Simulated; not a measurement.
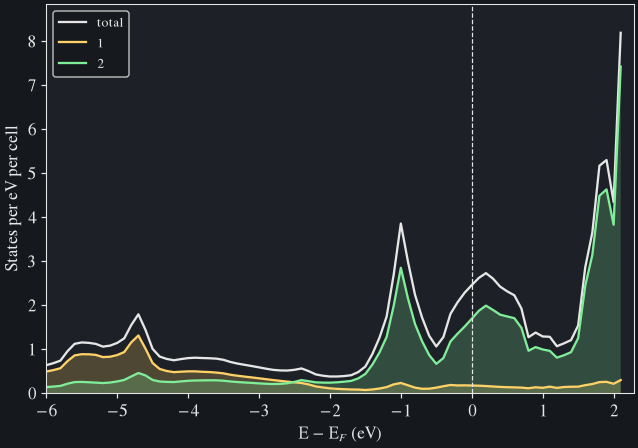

Density of states. Energies are counted from the Fermi level. The partial curves are projected on Löwdin-orthogonalised atomic shells.

Structure: LaHg₂, space group P6/mmm, 3 atoms in the cell, AlB2 type; a = 5.05 Å, b = 5.05 Å, c = 3.51 Å, α = 90.00°, β = 90.00°, γ = 120.00°.

DFT PBE+U by linear response, scalar-relativistic, plane waves, PAW, no spin polarisation, 6×6×8 k mesh, 420 eV cutoff, Gaussian smearing of 0.05 eV.

Q: Assign each number in the legend. The candidates: Hg, La.

A: 1 is Hg; 2 is La.

Q: What is the density of states at the Fermi level?

A: It is a metal. The density of states at the Fermi level is about 2.4 per eV and cell (mean within 0.25 eV), or 0.81 per atom.

Spin-orbit coupling is left out, which matters for Hg.

Run time: the run behind this (3 atoms in its input) took 4.5 min (wall time) on 4 threads of Arm Neoverse V1, with a peak memory of 0.7 GiB. The host was shared, so the time is rough. The program was a development build.
